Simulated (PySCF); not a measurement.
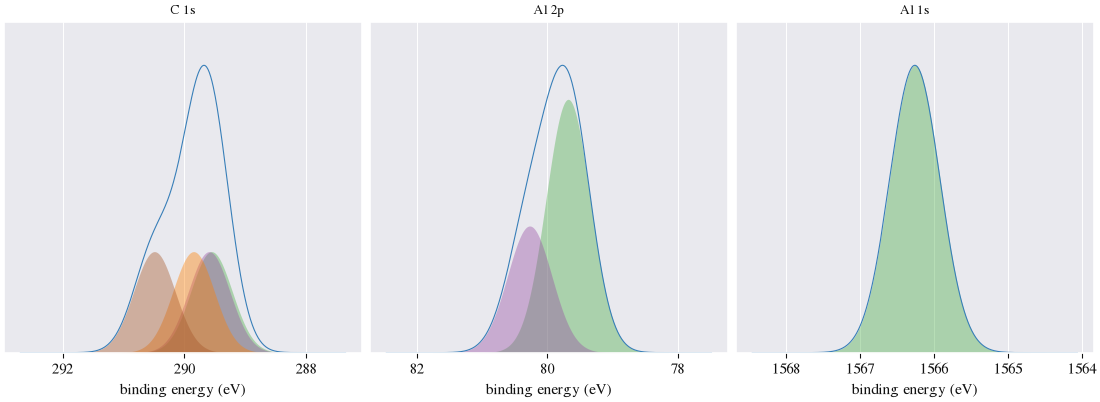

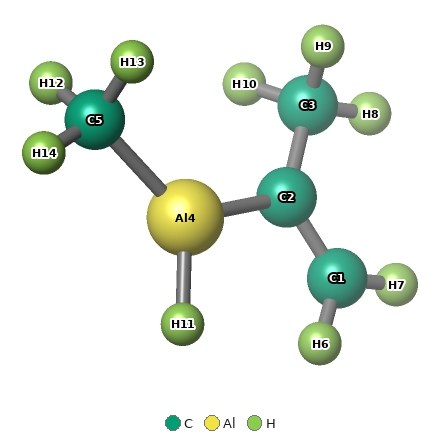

Simulated XPS of C₄H₉Al, SMILES C=[C](C)[AlH][CH3], singlet. Vertical core-electron binding energies by ΔSCF (SCAN, pcX-2 on the ionised atom, pcseg-1 elsewhere, spin-free X2C; PySCF, at a GFN2-xTB geometry (no frequency check)), gas phase, against the vacuum level. One atom of each kind was ionised; within a panel, areas follow the number of like atoms and 2j + 1 (2p levels are split by first-order spin-orbit coupling, an approximation), each panel is scaled alone, Gaussians of 0.8 eV full width. Only the regions named are shown. Lines closer than the width merge in the curve.

Q: Assign the components.

A:
```tsv
level	atoms	binding energy (eV)
C 1s	C3	290.5
C 1s	C1	289.8
C 1s	C5	289.6
C 1s	C2	289.6
Al 2p1/2	Al4	80.3
Al 2p3/2	Al4	79.7
Al 1s	Al4	1566.3
```

Q: How large is the chemical shift across the C 1s region?

A: 0.9 eV, from C2 at 289.6 eV to C3 at 290.5 eV.

Caveats: one conformer of a flexible molecule; the tight-binding geometry is rougher than a DFT one and adds to the error.

Time and hardware: the PySCF run behind this (14 atoms in its input) needed 57 s of wall time on one thread of Arm Neoverse V1, with a peak memory of 0.64 GiB. The host was shared, so the time is rough.
